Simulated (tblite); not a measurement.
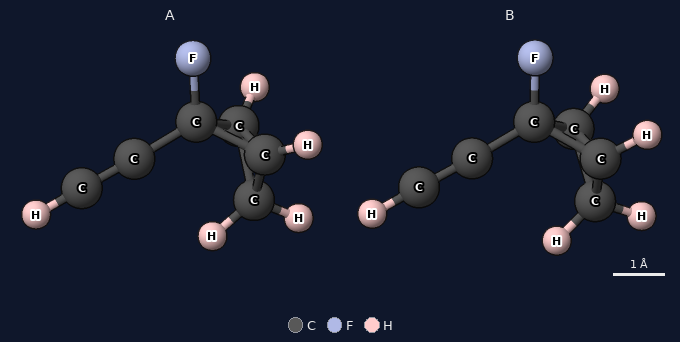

Two geometries of C$_{6}$H$_{5}$F, drawn at one scale. One is the start of a relaxation, the other its converged end. Style: ball-and-stick. Shown at a tilt.

Computed with tblite, GFN2-xTB geometry optimisation, gas phase. 

Question: Which geometry has the lower energy?

Answer: Structure A is the relaxed one. The largest moves after the best rigid fit, 0.33 Å, are those of H atoms. By element the largest moves are H 0.33 Å, C 0.12 Å, F 0.05 Å. Among the contacts that change: C–C 1.528 → 1.491 Å, C–H 1.069 → 1.049 Å, C–H 1.088 → 1.068 Å, C–C 1.485 → 1.496 Å. Among the angles between lasting bonds that change: C–C–H 113.1° → 135.0°, C–C–H 114.0° → 134.9°, C–C–H 124.2° → 133.0°. The energy falls by 7.65 kcal/mol in 38 geometry steps.

Run time: the GFN2-xTB geometry optimisation behind this (12 atoms in its input) needed 0.27 s of wall time on one thread of Arm Neoverse N1, with a peak memory of 0.18 GiB. The host was shared, so the time is rough.
